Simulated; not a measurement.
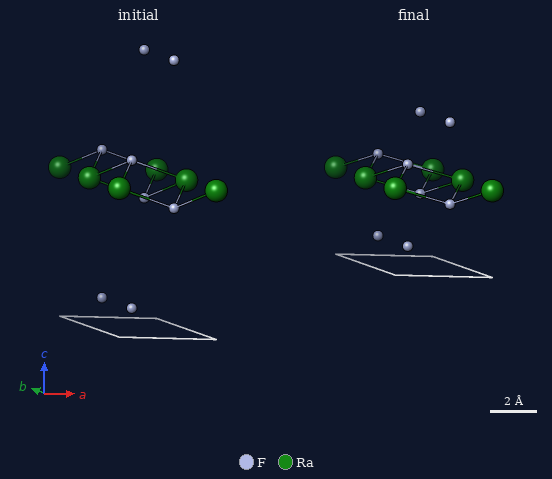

The structure of a slab of composition RaF₄ (cut from the P-3m1 phase) before (left) and after (right) a relaxation, at one scale.

A ball-and-stick model of the 1 × 2 repeat of the cell, outlined in the plane, without the vacuum, seen slightly off an axis.

The slab is the (0 0 1) face of RaF2.

Method: DFT r2SCAN, scalar-relativistic, plane waves, PAW.

Input
```yaml
crystal:
  lattice:
    - [4.3448920681, 0.0, 0.0]
    - [-2.1724460341, 3.7627869077, 0.0]
    - [0.0, 0.0, 26.0882816579]
  atoms:
    - { symbol: F, position: [0.3333333333, 0.6666666667, 0.2874853966] }
    - { symbol: F, position: [0.6666666667, 0.3333333333, 0.4631372912] }
    - { symbol: Ra, position: [0.0, 0.0, 0.5] }
    - { symbol: F, position: [0.3333333333, 0.6666666667, 0.5368627088] }
    - { symbol: F, position: [0.6666666667, 0.3333333333, 0.7125146034] }
basis:
  ecutwfc: 600
  ecutrho_ratio: 5
kpoints:
  mp_grid: { grid: [6, 6, 1] }
hamiltonian:
  xc: r2scan
scf:
  occupations: { method: gaussian, width: 0.05 }
output:
  forces: true
  eigenvalues: true
relax:
  adjacent_minimum: "off"
  f_tol: 0.02
  max_steps: 60
efield:
  axis: 3
  dipole_correction: true
  ramp_width: 0.04
```

Launched with:
```bash
dft run input.yaml --threads 2 --pin off --max-ram 5632MiB --backend cpu --events-out ev --progress --plain --runs-dir out
```

Summarise the run.

The run was cut off at its time limit before the relaxation converged, so the last structure is only a point on the way. The largest moves relative to the structure's centre, 2.73 Å, are those of F1 and F5. F1 goes along the normal (+c). Ra stays in place. The lattice vectors keep their values. Among the contacts that change: F2–Ra3 2.687 → 2.627 Å. Among the angles between lasting bonds that change: Ra3–F2–Ra3 107.9° → 111.6°, F2–Ra3–F2 107.9° → 111.6°, F2–Ra3–F4 72.1° → 68.4°. After 15 geometry steps the energy has fallen by 0.981 eV per cell of the calculation. Largest force component: 0.25 eV/Å at the start, 0.5 eV/Å at the end. The run took 19 min on 2 threads of Arm Neoverse V2, on a shared host, peak memory 2.6 GiB.
